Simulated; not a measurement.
# Glassy 76SiO2-24MgO (mol %) (94 atoms): a short ab initio trajectory, part 3 of 3

Wanted: a short trajectory of glassy 76SiO2-24MgO (mol %) (94 atoms) with its pair distributions.

Kohn-Sham DFT, RPBE, PAW (set soft_2), plane waves.

The cell: 26 Si, 8 Mg and 60 O. The quench rate of 50 K/ps is many orders above laboratory rates. The network of bonds at the start is that of the classical potential that made the cell. Sampling is at Γ alone, for a cell whose shortest periodic width is 11 Å.

So far, density (g/cm³): step 4 (local order late in the run) 2.49.

### Step 5. Single point at the last frame

The last frame is solved once more, with the analyses that the dynamics left out.

File input.yaml:

```yaml
crystal:
  lattice:
    - [10.79285, 0.0, 0.0]
    - [0.0, 10.79285, 0.0]
    - [0.0, 0.0, 10.79285]
  atoms:
    - { symbol: Si, position: [0.35797, 0.3134, 0.7809] }
    - { symbol: Si, position: [0.16215, 0.44533, 0.92579] }
    - { symbol: Si, position: [0.14816, 0.11617, 0.78922] }
    - { symbol: Si, position: [0.12982, 0.97411, 0.28316] }
    [... 84 atom lines left out ...]
    - { symbol: O, position: [0.67955, 0.26798, 0.63928] }
    - { symbol: O, position: [0.93032, 0.23796, 0.17846] }
    - { symbol: O, position: [0.12568, 0.99991, 0.69534] }
    - { symbol: O, position: [0.01531, 0.19077, 0.80793] }
    - { symbol: O, position: [0.15123, 0.63585, 0.26289] }
    - { symbol: O, position: [0.56346, 0.68621, 0.70087] }
kpoints:
  mp_grid: { grid: [1, 1, 1] }
hamiltonian:
  xc: rpbe
scf:
  occupations: { method: fixed }
output:
  forces: true
  stress: true
  populations: intrinsic
  dos:
    method: { smearing: { sigma: 0.15 } }
    de: 0.1
    projected: { site_lists: { Mg: [Mg], O: [O], Si: [Si] } }
  eigenvalues: true
  write_density: true
  write_potential: true
  volumetric_format: npy
  elf: true
```

The run is started by

```bash
$ dft run input.yaml --threads 4 --pin off --max-ram 8192MiB --backend cpu --events-out ev --progress --plain --runs-dir out
```

Numbers of over 12 decimals in the logs are rounded to 6 here.

Output:

```text
[...]
Crystal: 94 atoms, lattice volume = 1257.212 Å³
Basis set: ecut = 420 eV, 24573 PW (Γ), exchange–correlation on 150×150×150 points (8 copies of the dense FFT grid, shifted against one another)
Bands: 366, of which v1, the nominal top of the filled ones, is band 272 counted from 1 (271 counted from 0)
Symmetry: 1 space group operations
[...]
k-points: 1
[...]
SCF iter   1: F=—  HF=-66266.630226 eV  |F-HF|=—  |Δ(HF+E_count)|=         —  Δρ=4.15e-3  dr2=2.22e-1  ethr=1.77e-3  ⟨swp⟩=5.0  Hψ=1406  notcnv=0  defer=92
[...]
SCF iter   9: F=-66266.609008 eV  HF=-66266.609008 eV  |F-HF|=6.86e-8  |Δ(HF+E_count)|=   9.71e-7  Δρ=2.34e-6  dr2=7.45e-8  ethr=1.84e-11  ⟨swp⟩=20.0  Hψ=3598  notcnv=0
SCF 1 converged in 9 iterations: F = -66266.609008 eV  dr2 = 7.45e-8
[...]
SCF converged after 9 iterations
Free energy (F): -66266.609008 eV
[...]
Internal energy: -66266.609008 eV  (E = F + TS)
E sigma→0 (E₀):  -66266.609008 eV
Fermi energy:    3.977346 eV
[...]
--- Forces (eV/Å), atoms counted from 1 ---
  atom   1  Si    -0.76700887    -0.62323117    -0.34919651
  atom   2  Si    -0.69824569    -0.79109839    -3.52598023
  atom   3  Si     0.26136173     0.20165086     1.31550028
  atom   4  Si     2.13349123     2.33442749     1.33005822
  atom   5  Si     1.68168758    -0.16416866    -2.42079745
  atom   6  Si    -1.80682336    -1.63268255    -0.58959647
  atom   7  Si    -0.02842960     0.31891063     1.65611812
  atom   8  Si     1.21686731    -2.33999936    -0.54838326
  atom   9  Si    -2.47373096    -1.25474565    -1.00884099
  atom  10  Si    -0.05927068     0.22617822     0.55904553
  atom  11  Si     0.91396227     1.06029664    -0.03942542
  atom  12  Si     3.10331614    -0.24031226    -0.04160879
  atom  13  Si    -0.93192191    -1.41029051    -3.21165254
  atom  14  Si    -2.06433497     1.49275527     1.32770751
[...]
atom  93  O     -1.05114936    -0.40639947    -0.00527736
  atom  94  O      1.28381019    -1.20797691    -0.44233594
  max |Σ_I F_I| component: 2.60e-4 eV/Å
--- Stress (GPa, compression-positive) ---
       -1.165899       1.823536      -0.439006
        1.823533       2.828695      -1.432845
       -0.439008      -1.432842       5.481303
  P = ⅓ Tr σ = 2.3814 GPa (23.814 kbar)
--- Band table (eV) ---
[...]
--- intrinsic populations: 94 sites ---
  site symbol       q [e]
     0     Si      2.2326
     1     Si      2.2381
     2     Si      2.2434
[...]
93      O      7.1283
  spilling = 0.000000 (of n_electrons = 544.000000)
```

It took 22 s on 4 threads of Intel Xeon Platinum 8375C at 2.90GHz (Ice Lake), shared host; peak memory 1.6 GiB; 75 s of CPU time.

Numbers from this run:

```
free energy                                      : -66266.6090 eV
free energy per atom                             : -704.9639 eV/atom
SCF cycles                                       : 9
pressure                                         : 2.381 GPa
r.m.s. force component                           : 1.314 eV/Å
longest force                                    : 5.762 eV/Å
Fermi energy                                     : 3.977 eV
gap (highest filled to lowest empty level) : 3.191 eV
```

Neighbours are counted within 2.16 Å (O-Si), 2.52 Å (O-Mg), the cutoffs taken from the dynamics.

Length of the force by element and coordination:

| element | coordination | atoms | mean length of the force (eV/Å) | spread | least | most |
| --- | --- | --- | --- | --- | --- | --- |
| Mg | all | 8 | 1.09 | 0.265 | 0.650 | 1.57 |
| Mg | 3 | 2 | 1.05 | 0.0203 | 1.03 | 1.07 |
| Mg | 4 | 6 | 1.11 | 0.305 | 0.650 | 1.57 |
| O | all | 60 | 1.71 | 0.986 | 0.155 | 5.55 |
| O | 2 | 46 | 1.78 | 1.07 | 0.155 | 5.55 |
| O | 3 | 14 | 1.49 | 0.602 | 0.690 | 2.52 |
| Si | all | 26 | 2.78 | 1.25 | 0.606 | 5.76 |

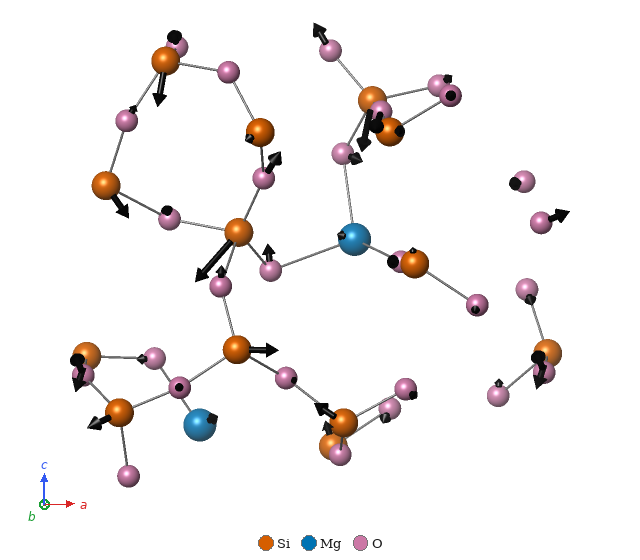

Forces as arrows; the longest in the cell is 5.76 eV/Å. Drawn is a slice 4 Å thick, seen along the normal of the ac plane. Bonds to atoms that aren't drawn are left out.

Intrinsic-atomic-orbital charges by element and coordination:

| element | coordination | atoms | mean charge (e) | spread | least | most |
| --- | --- | --- | --- | --- | --- | --- |
| Mg | all | 8 | 1.66 | 0.0131 | 1.63 | 1.67 |
| Mg | 3 | 2 | 1.66 | 2.0e-4 | 1.66 | 1.66 |
| Mg | 4 | 6 | 1.65 | 0.0141 | 1.63 | 1.67 |
| O | all | 60 | -0.963 | 0.106 | -1.20 | -0.863 |
| O | 2 | 46 | -0.937 | 0.0902 | -1.15 | -0.863 |
| O | 3 | 14 | -1.05 | 0.110 | -1.20 | -0.908 |
| Si | all | 26 | 1.71 | 0.043 | 1.60 | 1.78 |

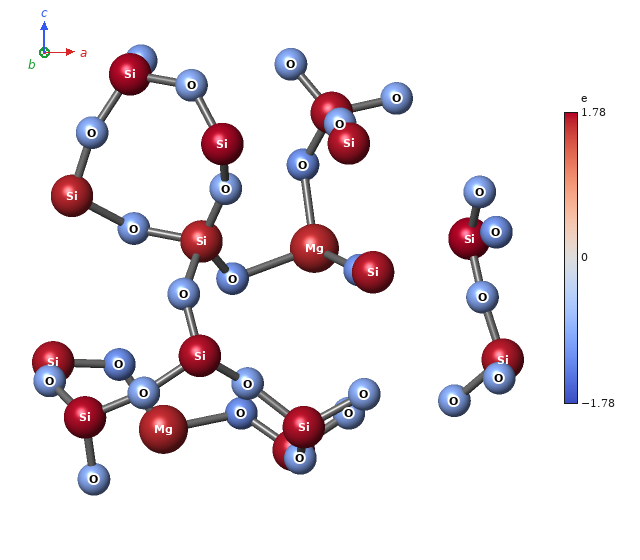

Atoms coloured by intrinsic-atomic-orbital charge. Drawn is a slice 4 Å thick, seen along the normal of the ac plane. Bonds to atoms that aren't drawn are left out.

Density of states as counts of states in windows of 1 eV (from the Fermi level), total and the larger projections:

| from (eV) | to (eV) | total | O p | Si p | O s |
| --- | --- | --- | --- | --- | --- |
| -18 | -17 | 16.5 | 0.2 | 2.1 | 13.3 |
| -17 | -16 | 14.5 | 0.2 | 1.8 | 11.7 |
| -16 | -15 | 1.6 | 0.0 | 0.2 | 1.3 |
| -15 | -11 | 0.0 | 0.0 | 0.0 | 0.0 |
| -11 | -10 | 6.8 | 4.5 | 0.3 | 0.3 |
| -10 | -9 | 10.5 | 7.1 | 0.7 | 0.5 |
| -9 | -8 | 16.4 | 11.4 | 1.6 | 0.7 |
| -8 | -7 | 20.0 | 14.8 | 3.1 | 0.6 |
| -7 | -6 | 24.6 | 18.7 | 4.5 | 0.5 |
| -6 | -5 | 34.6 | 27.3 | 4.4 | 1.3 |
| -5 | -4 | 50.1 | 42.7 | 3.7 | 1.7 |
| -4 | -3 | 61.4 | 55.6 | 2.7 | 1.3 |
| -3 | -2 | 65.9 | 61.9 | 1.7 | 0.8 |
| -2 | -1 | 42.0 | 39.9 | 0.9 | 0.4 |
| -1 | 0 | 26.6 | 25.4 | 0.6 | 0.2 |
| 0 | 1 | 1.1 | 1.1 | 0.0 | 0.0 |
| 1 | 2 | 0.0 | 0.0 | 0.0 | 0.0 |
| 2 | 3 | 0.1 | 0.0 | 0.0 | 0.0 |
| 3 | 4 | 1.9 | 0.1 | 0.1 | 0.5 |
| 4 | 5 | 7.2 | 1.0 | 1.3 | 1.2 |

With fixed occupations the program's Fermi level is the highest filled level; weight inside the gap is the broadening of levels at its edges.

Between -26 and -18 eV lie 87 more states.

The stored curve holds about 480 of the 544 electrons; the rest, give or take the few that broadening carries across the Fermi level, lie in deeper levels below its range.

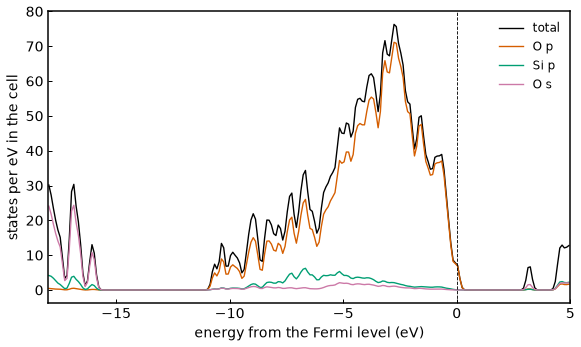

Total and projected density of states, with the broadening of the input.

The levels nearest the highest filled one (over half full), pooled over k-points and spins:

| level less the highest filled one (eV) | occupation |
| --- | --- |
| -0.590 | 2 |
| -0.546 | 2 |
| -0.440 | 2 |
| -0.396 | 2 |
| -0.256 | 2 |
| 0 | 2 |
| 3.19 | 0 |
| 4.51 | 0 |
| 4.64 | 0 |
| 4.81 | 0 |
| 4.97 | 0 |
| 5.12 | 0 |

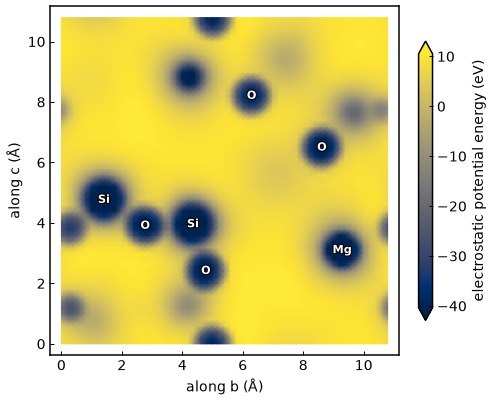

Electrostatic potential energy in the bc plane at fractional x = 0.543, with atoms of Si and Mg and O within 0.2 Å of it. With pseudopotentials it is smooth inside the atoms' cores, unlike the true potential. The map starts off the cell's origin, so that atoms lie inside it.

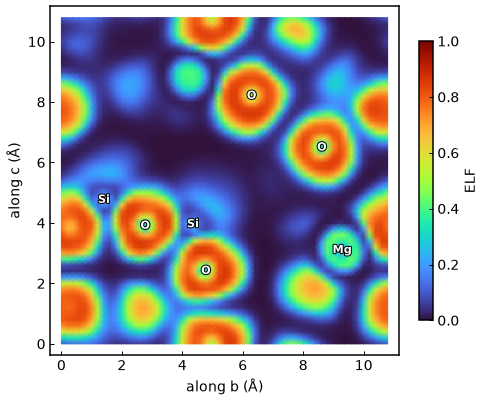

ELF in the bc plane at fractional x = 0.543, with atoms of Si and Mg and O within 0.2 Å of it. It is the smooth field of the valence electrons, not physical close to the nuclei. The map starts off the cell's origin, so that atoms lie inside it.

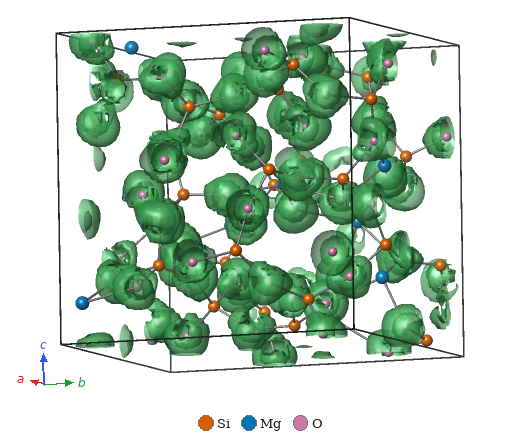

Surface of ELF = 0.8. Bonds to atoms that aren't drawn are left out.

Mean intrinsic-atomic-orbital charges: Mg +1.66, O -0.96, Si +1.71 e.

The surroundings of O36, which has 3 bonded neighbours where the commonest count for O is 2, nearest first, numbered as they follow in the input and with coordinates relative to it.

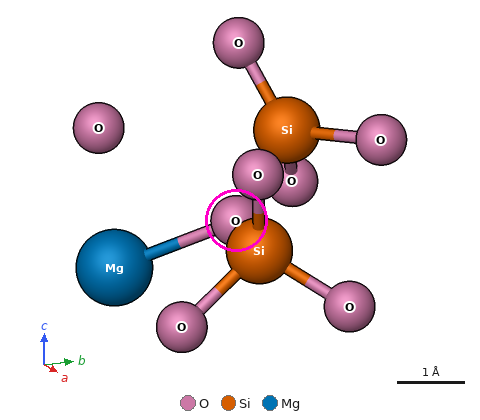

The atoms of the table, within 2.9 Å (arrows a, b, c point along x, y, z); some may hide others; the central atom is ringed.

| atom | x | y | z | distance (Å) | bonds | intrinsic-atomic-orbital charge (e) | Fx | Fy | Fz (eV/Å) |
| --- | --- | --- | --- | --- | --- | --- | --- | --- | --- |
| O36 | 0.00 | 0.00 | 0.00 | 0.00 | 3 | -0.97 | -0.53 | -1.02 | 0.15 |
| Si13 | 1.61 | -0.25 | -0.07 | 1.63 | 4 | 1.72 | -0.93 | -1.41 | -3.21 |
| Si26 | -0.69 | 1.09 | 1.15 | 1.73 | 4 | 1.66 | 2.25 | 2.46 | -3.50 |
| Mg34 | -1.25 | -1.48 | -0.88 | 2.13 | 4 | 1.64 | 0.29 | -0.78 | 0.47 |
| O40 | -1.78 | 1.60 | 0.06 | 2.40 | 2 | -0.89 | -0.99 | 0.95 | 0.39 |
| O41 | 0.73 | 2.06 | 1.24 | 2.51 | 2 | -0.91 | -1.63 | -0.62 | 0.14 |
| O63 | 1.71 | -1.55 | -1.11 | 2.56 | 2 | -0.92 | 0.61 | 0.41 | 0.53 |
| O55 | 2.28 | -0.54 | 1.29 | 2.68 | 2 | -0.88 | 1.35 | -1.36 | 3.57 |
| O83 | 2.39 | 0.90 | -0.86 | 2.70 | 3 | -0.95 | 0.55 | 2.45 | -0.23 |
| O87 | -1.30 | 0.55 | 2.41 | 2.79 | 2 | -1.07 | -0.63 | -0.75 | 2.80 |
| O35 | 0.27 | -2.32 | 1.71 | 2.90 | 3 | -1.16 | 0.64 | -0.27 | -0.04 |

The column of bonds counts only the pairs O-Si within 2.16 Å, O-Mg within 2.52 Å; other neighbours, such as metal atoms beside each other in a compound, aren't counted, and periodic images can show an atom twice.

### Step 6. Another try, on a changed input

The input is spoilt on purpose; the run shows how that looks.

File input.yaml:

```yaml
crystal:
  lattice:
    - [10.79285, 0.0, 0.0]
    - [0.0, 10.79285, 0.0]
    - [0.0, 0.0, 10.79285]
  atoms:
    - { symbol: SIx, position: [0.35797, 0.3134, 0.7809] }
    - { symbol: Si, position: [0.16215, 0.44533, 0.92579] }
    - { symbol: Si, position: [0.14816, 0.11617, 0.78922] }
    - { symbol: Si, position: [0.12982, 0.97411, 0.28316] }
    [... 84 atom lines left out ...]
    - { symbol: O, position: [0.67955, 0.26798, 0.63928] }
    - { symbol: O, position: [0.93032, 0.23796, 0.17846] }
    - { symbol: O, position: [0.12568, 0.99991, 0.69534] }
    - { symbol: O, position: [0.01531, 0.19077, 0.80793] }
    - { symbol: O, position: [0.15123, 0.63585, 0.26289] }
    - { symbol: O, position: [0.56346, 0.68621, 0.70087] }
kpoints:
  mp_grid: { grid: [1, 1, 1] }
hamiltonian:
  xc: rpbe
scf:
  occupations: { method: fixed }
  max_iter: 60
output:
  forces: true
```

Output:

```text
Error: YAML parse error: error: line 7 column 17: `SIx` is not an element symbol (H … Og, case-exact)
 --> <input>:7:17
  |
5 |     - [0.0, 0.0, 10.79285]
6 |   atoms:
7 |     - { symbol: SIx, position: [0.35797, 0.3134, 0.7809] }
  |                 ^ `SIx` is not an element symbol (H … Og, case-exact)
8 |     - { symbol: Si, position: [0.16215, 0.44533, 0.92579] }
9 |     - { symbol: Si, position: [0.14816, 0.11617, 0.78922] }
  |
```

Wall time 0.03 s (4 threads); peak memory 0.027 GiB.

The program refused the input before any cycle.

The program's message: “Error: YAML parse error: error: line 7 column 17: `SIx` is not an element symbol (H … Og, case-exact)”

The fault in the input: an unknown element (crystal.atoms[0].symbol = "SIx"). The fix is to type the element's symbol rightly.

### Step 7. Outcome

```yaml
mean_temperature_second_half: 829.1 K
temperature_swing_second_half: 49.75 K
slope_of_the_conserved_energy_against_time_by_least_squares: 0.2204 meV/atom/ps
free_energy_per_atom: -704.9639 eV/atom
pressure: 2.381 GPa
r_m_s_force_component: 1.314 eV/Å
spacing_of_highest_filled_and_lowest_empty_level: 3.191 eV
wall_time_of_the_3_dft_runs: 27 min
```

Over the second half of 190 fs the temperature averages 829 K with swings of 50 K r.m.s. The conserved energy stays within 0.23 meV/atom, peak to peak. The count of bonds goes from 133 in the first frame to 134 in the last, by one set of cutoffs: 2 pairs passed out of them and 3 came within. The run spans 0.19 ps, too short for its means to be equilibrium values. Counting bonds as in the table, 75 % of Mg atoms have 4, 77 % of O atoms have 2 and all Si atoms have 4 bonded neighbours. 73 % of the oxygens bridge two formers (Si) and 27 % are non-bridging. The highest filled and lowest empty levels differ by 3.19 eV (at Γ alone); a semilocal functional tends to put such gaps too low. In a disordered cell it changes from sample to sample, and tail or defect levels can set it.

What to keep in mind: The network of bonds at the start is that of the classical potential that made the cell; in DFT 2 of its 133 bonded pairs passed out of the cutoffs and 3 came within them. The stress is far from hydrostatic: its diagonal is -1.2, 2.8, 5.5 GPa, compression counted positive. The pressure of 2.4 GPa is that of one thermal frame at a volume set beforehand, without the kinetic term.

[Logs are printed without paths, hosts, clocks, repeated set-up lines and the standing remarks that a program may print on its own settings, such as how far it seeks lower states.]

[Hosts, paths, dates, database ids (printed as entryN), source tags and the programs' standing remarks are cut or masked in the printed files.]
